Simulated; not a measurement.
Run report: WSe₃, single-point calculation

- system: WSe₃ (4 atoms in the cell)
- method: DFT, PBE, plane waves, PAW, no spin polarisation

The structure was built on a prototype by a generator; it need not be a known phase. Figures and captions count atoms from 1; the log counts them from 0 in places.

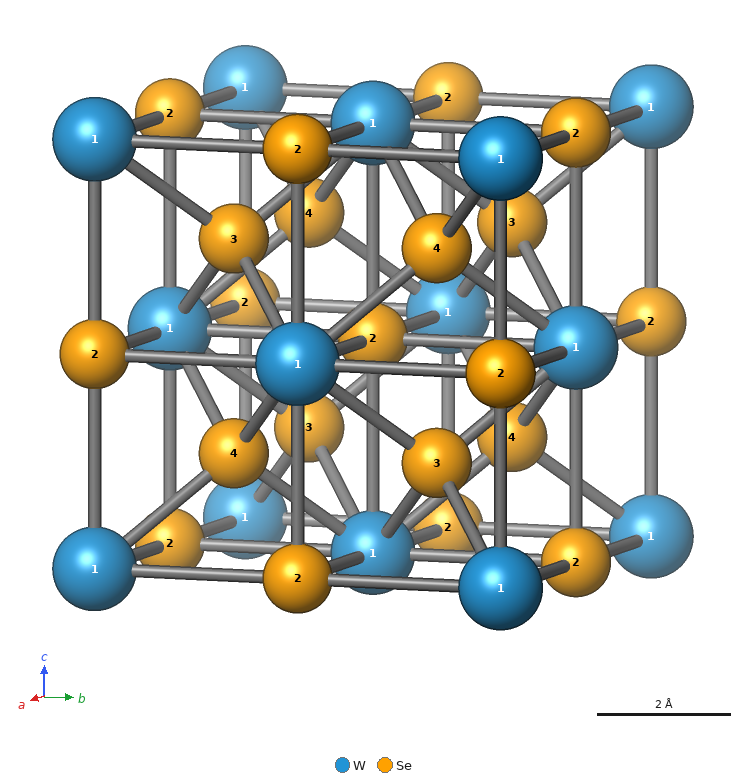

Figure 1. The structure as given in the input (ball-and-stick view of the cell 4 times as large as that of the calculation, set on its symmetry axes, seen slightly off an axis; atoms are numbered from 1 in the order of the input).

**Input file**
```yaml
crystal:
  lattice:
    - [0.0, 3.2724364563, 3.2724364563]
    - [3.2724364563, 0.0, 3.2724364563]
    - [3.2724364563, 3.2724364563, 0.0]
  atoms:
    - { symbol: W, position: [0.0, 0.0, 0.0] }
    - { symbol: Se, position: [0.5, 0.5, 0.5] }
    - { symbol: Se, position: [0.25, 0.25, 0.25] }
    - { symbol: Se, position: [0.75, 0.75, 0.75] }
basis:
  ecutwfc: 420
  xc_grid: 4
kpoints:
  mp_grid: { grid: [12, 12, 12] }
hamiltonian:
  xc: pbe
scf:
  occupations: { method: methfessel_paxton, width: 0.025 }
  convergence: { dr2_threshold: 1.0e-09 }
output:
  forces: true
  eigenvalues: true
  stress: true
```

Run on 1 thread of Intel Xeon @ 2.50GHz (Skylake/Cascade Lake), 189 GiB of memory available, shared host.

Command:
```bash
dft run input.yaml --threads 1 --pin off --max-ram 2560MiB --backend cpu --events-out ev --progress --plain --runs-dir out
```

**The program's output**
```
Warning: output.stress: scf.convergence.dr2_threshold = 1e-9 eV is looser than the 4e-10 eV advised for a printed stress (1e-10 eV for each atom of the cell: 4). What an SCF threshold leaves in a stress goes as its square root, and in the free energy as the threshold itself, and one threshold admits the most on a small cell: of the crystals measured, under no hybrid functional and no lock of the moments, on runs that ended without the residual-converged pass, on stresses that held no estimate of that error, the worst erred by over 100 MPa in a component at 1e-7 eV an atom and by under 5 at 1e-10. Set scf.convergence.dr2_threshold to 4e-10 eV or tighter. The threshold is an SCF's pass mark: one that does not reach it within its budget of iterations ends unconverged, or closes short of it on a stop that the run arms, and scf.convergence.dr2_threshold's page says what that costs each kind of run
Engine: dft, x86_64-unknown-linux-gnu
Pseudopotentials: kind: paw
Pseudopotential: W, paw, valence charge 14, recommended cutoff 420 eV (normal), W.paw
Pseudopotential: Se, paw, valence charge 16, recommended cutoff 420 eV (normal), Se.paw
Functional definition: PBE
  parameter kappa = 0.804
  parameter beta = 0.06672455060314922
  exchange = pbe_x(kappa = kappa, mu = beta*pi^2/3)
  correlation = pbe_c(beta = beta)
Crystal: 4 atoms, lattice volume = 70.088 Å³
Basis set: ecut = 420 eV, 1363 PW (Γ), exchange–correlation on 128×128×128 points (64 copies of the dense FFT grid, shifted against one another)
Bands: 38, of which v1, the nominal top of the filled ones, is band 31 counted from 1 (30 counted from 0)
Symmetry: 48 space group operations
Space group: Fm-3m (ITA 225), of the structure as read, at distance tolerance 4.1e-5 Å
k-points: 72 of 1728
Non-local potential: W, projectors of the file, l = 0: 3, l = 1: 2, l = 2: 2, l = 3: 1
Non-local potential: Se, projectors of the file, l = 0: 2, l = 1: 2, l = 2: 3, l = 3: 1
PAW form: soft (Blöchl's): semilocal exchange-correlation on the pseudo side does not see the compensation charge
PAW one-centre angular grid: W, 590 points (default); XC on 64 Gauss nodes
PAW one-centre angular grid: Se, 590 points (default); XC on 64 Gauss nodes
Initial density: superposition of atomic densities (neutral atoms: chi_scale 0, normalization atom), corrected by the library's trained network
Initial wavefunctions: pseudopotential atomic-orbital guess
Functional: x = pbe(κ = 0.804, μ = 0.2195149727645171), c = pbe(β = 0.06672455060314922)
SCF iter   1: F=—  HF=-26789.455075 eV  |F-HF|=—  |Δ(HF+E_count)|=         —  Δρ=7.76e-3  dr2=2.82e-2  ethr=1.77e-3  ⟨swp⟩=5.9  Hψ=10396  notcnv=0  defer=4
preconditioner: auto → Kerker (q_TF=auto, 2.673 Å⁻¹)  [metal: Δε(μ)=0.011 eV  Ē_g=8.931 eV  σ=0.025 eV  W_gap=0.34  n_scr=14 (ndim 8)  ℏωp=21.7 eV  f_vac=0.000  D(μ)=3.65/eV (n_scr^D=26)]
SCF iter   2: F=—  HF=-26789.453428 eV  |F-HF|=—  |Δ(HF+E_count)|=   1.65e-3  S|Δr|=    0.00e0  Δρ=4.39e-3  dr2=1.02e-2  ethr=4.54e-5  ⟨swp⟩=2.0  Hψ=3613  notcnv=0  defer=78
SCF iter   3: F=—  HF=-26789.452424 eV  |F-HF|=—  |Δ(HF+E_count)|=   1.00e-3  S|Δr|=    0.00e0  Δρ=5.96e-4  dr2=3.61e-4  ethr=1.65e-5  ⟨swp⟩=2.2  Hψ=3578  notcnv=0  defer=78
SCF iter   4: F=—  HF=-26789.452319 eV  |F-HF|=—  |Δ(HF+E_count)|=   1.04e-4  S|Δr|=    0.00e0  Δρ=3.27e-4  dr2=3.67e-5  ethr=5.82e-7  ⟨swp⟩=2.0  Hψ=4800  notcnv=0  defer=78
SCF iter   5: F=—  HF=-26789.452317 eV  |F-HF|=—  |Δ(HF+E_count)|=   2.42e-6  S|Δr|=    0.00e0  Δρ=7.99e-5  dr2=3.70e-6  ethr=5.91e-8  ⟨swp⟩=2.2  Hψ=4788  notcnv=0  defer=78
SCF iter   6: F=—  HF=-26789.452317 eV  |F-HF|=—  |Δ(HF+E_count)|=   9.94e-8  S|Δr|=    0.00e0  Δρ=1.72e-5  dr2=1.87e-7  ethr=5.97e-9  ⟨swp⟩=2.0  Hψ=4435  notcnv=0  defer=78
SCF iter   7: F=—  HF=-26789.452317 eV  |F-HF|=—  |Δ(HF+E_count)|=   1.53e-8  S|Δr|=    0.00e0  Δρ=4.70e-6  dr2=1.64e-8  ethr=3.01e-10  ⟨swp⟩=2.0  Hψ=4831  notcnv=0  defer=78
SCF iter   8: F=-26789.452317 eV  HF=-26789.452317 eV  |F-HF|=6.84e-10  |Δ(HF+E_count)|=   1.05e-8  S|Δr|=    0.00e0  Δρ=1.31e-6  dr2=9.58e-10  ethr=1.61e-12  ⟨swp⟩=6.8  Hψ=12927  notcnv=0
SCF 1 converged in 8 iterations: F = -26789.452317 eV  dr2 = 9.58e-10
  greatest PAW one-centre occupation: 1.000 electrons in one spin orbital (limit 2), on the Se atom at site 1 (counted from 0), in its partial waves of l = 2
SCF converged after 8 iterations
Stability not checked: this state was not tested for a lower state beside it, because cold or Methfessel-Paxton smearing, or corrected tetrahedra, fill the levels in a way that the test cannot read (fill_not_monotonic; see scf.lower_state_search)
Free energy (F): -26789.452317 eV
Harris-Foulkes:  -26789.452317 eV  (|F-HF|=6.84e-10)
Internal energy: -26789.452327 eV  (E = F + TS)
E sigma→0 (E₀):  -26789.452320 eV
Entropy (-TS):   0.000011 eV (0.003 meV/atom)
Fermi energy:    15.748513 eV
--- Per-component energies (eV) ---
  E_band       = -1012.967232
  E_kinetic    = 802.603878
  E_local      = -6425.826955  (includes V_loc(G=0)·N_el)
  E_nonlocal   = -1779.728183
  E_hartree    = 3198.828671
  E_xc         = -578.708629
  E_vxc        = -532.592360  (∫ρ·V_xc dr)
  E_paw        = -14299.889757  (= ΣΔE_a)
  E_vpaw       = 524.919982  (= ΣTr[D̂ρ^β])
  E_aug_tail   = -0.001814  (compensation charges beyond the density's cutoff)
  E_ewald      = -7706.729539
  E_smearing   = 0.000011  (= −TS)
  E_closure    = -0.000000  (closes the sum)
  Σ components = -26789.452317   (vs F -26789.452317, Δ=0.00e0)
--- Forces (eV/Å), atoms counted from 1 ---
  atom   1  W     -0.00000000     0.00000000    -0.00000000
  atom   2  Se     0.00000000    -0.00000000     0.00000000
  atom   3  Se    -0.00000000    -0.00000000     0.00000000
  atom   4  Se     0.00000000    -0.00000000     0.00000000
  max |Σ_I F_I| component: 1.50e-17 eV/Å
--- Stress (GPa, compression-positive) ---
       -0.090852       0.000000       0.000000
        0.000000      -0.090852       0.000000
        0.000000      -0.000000      -0.090852
  P = ⅓ Tr σ = -0.0909 GPa (-0.909 kbar)
--- Band table (eV; the first three rows and the last of 72) ---
  k-point 0: bands = ["-58.9236", "-33.1416", "-33.1416", "-33.1416", "-33.1366", "-33.1366", "-32.7974", "-32.7974", "-32.7955", "-32.7955", "-32.7955", "-32.7928", "-32.7928", "-32.7928", "-32.7907", "-32.7907", "-23.0985", "-23.0985", "-23.0985", "-1.2339", "3.4770", "4.7638", "9.8441", "9.8441", "9.8441", "11.2986", "11.2986", "11.2986", "14.2448", "14.2448", "15.1434", "15.1434", "15.1434", "18.4724", "18.4724", "18.4724", "18.5016", "23.4683"]
  k-point 1: bands = ["-58.9236", "-33.1416", "-33.1416", "-33.1416", "-33.1366", "-33.1366", "-32.7973", "-32.7973", "-32.7954", "-32.7954", "-32.7954", "-32.7928", "-32.7928", "-32.7928", "-32.7908", "-32.7908", "-23.0990", "-23.0986", "-23.0986", "-1.1711", "3.3946", "4.6560", "9.7673", "9.8141", "9.8141", "11.2821", "11.2821", "11.7871", "14.3863", "14.3863", "14.5810", "15.1028", "15.1028", "18.4754", "18.5116", "18.5116", "19.1757", "23.3893"]
  k-point 2: bands = ["-58.9236", "-33.1416", "-33.1416", "-33.1416", "-33.1366", "-33.1366", "-32.7970", "-32.7970", "-32.7953", "-32.7953", "-32.7952", "-32.7930", "-32.7929", "-32.7929", "-32.7912", "-32.7912", "-23.1003", "-23.0988", "-23.0988", "-0.9855", "3.1568", "4.3720", "9.7194", "9.7194", "9.8401", "11.2886", "11.2886", "12.8358", "13.6326", "14.5931", "14.5931", "15.1413", "15.1413", "18.4307", "18.6307", "18.6307", "20.3258", "23.1924"]
  k-point 71: bands = ["-58.9235", "-33.1417", "-33.1416", "-33.1416", "-33.1365", "-33.1365", "-32.7960", "-32.7960", "-32.7949", "-32.7946", "-32.7939", "-32.7939", "-32.7935", "-32.7930", "-32.7922", "-32.7922", "-23.1035", "-23.1035", "-23.1012", "1.4963", "1.7547", "1.7547", "7.5916", "10.3965", "10.3965", "11.7209", "13.2295", "13.4868", "15.0191", "15.0191", "15.1078", "15.5140", "16.8999", "17.8915", "17.8915", "18.2785", "20.4000", "22.6503"]
```

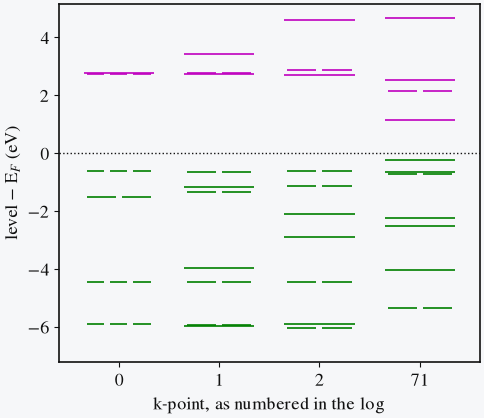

Figure 2. Kohn–Sham levels near the Fermi level (dotted) at the few k-points that the log prints; levels within 0.02 eV of each other stand side by side. The system is metallic on the full mesh.

**Summary**

- outcome: converged
- space group (tolerance 0.01 Å): Fm-3m (225)
- electrons treated: 62
- free energy: −26789.4523 eV
- Fermi energy: 15.749 eV
- gap on the k-point mesh: none (metallic)
- pressure: −0.09 GPa
- largest force (length of the vector): under 0.001 eV/Å
- wall time: 34 s (CPU time 22 s; the host was busy)
- peak memory: 0.54 GiB

**Remarks**

Settings chosen away from the usual ones: scf.convergence.dr2_threshold set to 1e-09; basis.xc_grid set to 4; scf.occupations.method set to methfessel_paxton (from gaussian); scf.occupations.width set to 0.025 (from 0.1). The program warns: the SCF threshold is looser than advised for the printed stress. Spin–orbit coupling is left out, which matters for W.
